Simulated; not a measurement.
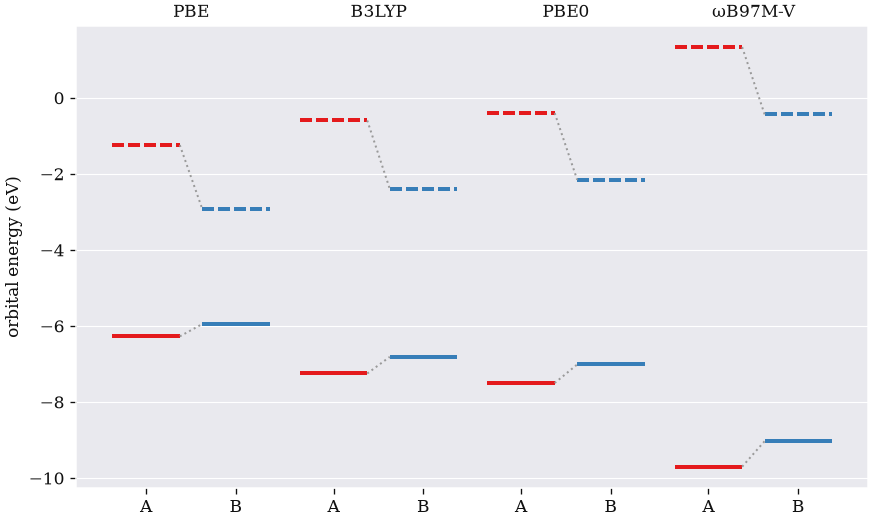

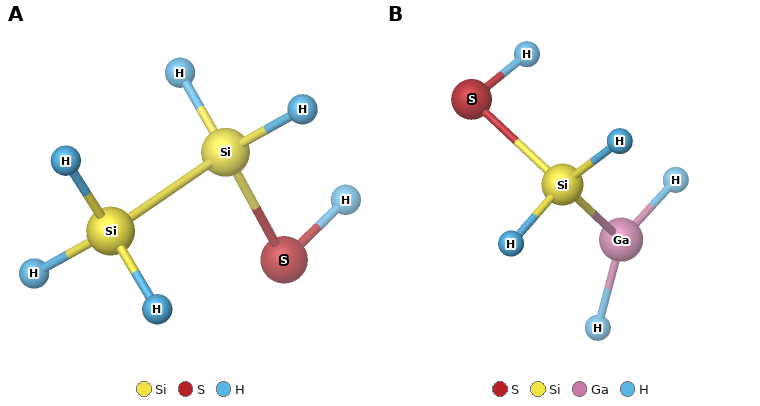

One change: A, Si₂H₆S (SMILES [SiH3][SiH2]S), becomes B, GaSiH₅S (SMILES S[SiH2][GaH2]). SiH₃ on Si is replaced by GaH₂. HOMO (solid) and LUMO (dashed) computed in def2-TZVPP at PBE0-D4/def2-TZVP geometries, both minima by their frequencies, gas phase. Empty levels above zero depend strongly on the basis.

**What does the change do to HOMO and LUMO?**

PBE: the HOMO rises by 0.32 eV, the LUMO falls by 1.68 eV, and the separation goes from 5.03 to 3.02 eV. B3LYP: the HOMO rises by 0.44 eV, the LUMO falls by 1.80 eV, and the separation goes from 6.66 to 4.42 eV. PBE0: the HOMO rises by 0.49 eV, the LUMO falls by 1.75 eV, and the separation goes from 7.10 to 4.86 eV. ωB97M-V: the HOMO rises by 0.67 eV, the LUMO falls by 1.77 eV, and the separation goes from 11.04 to 8.59 eV.

**Do the functionals agree on the effect?**

They agree on the direction for both levels; the HOMO shift lies between 0.32 and 0.67 eV and the LUMO shift between −1.80 and −1.68 eV, while the separations themselves differ by up to 6.0 eV between functionals.
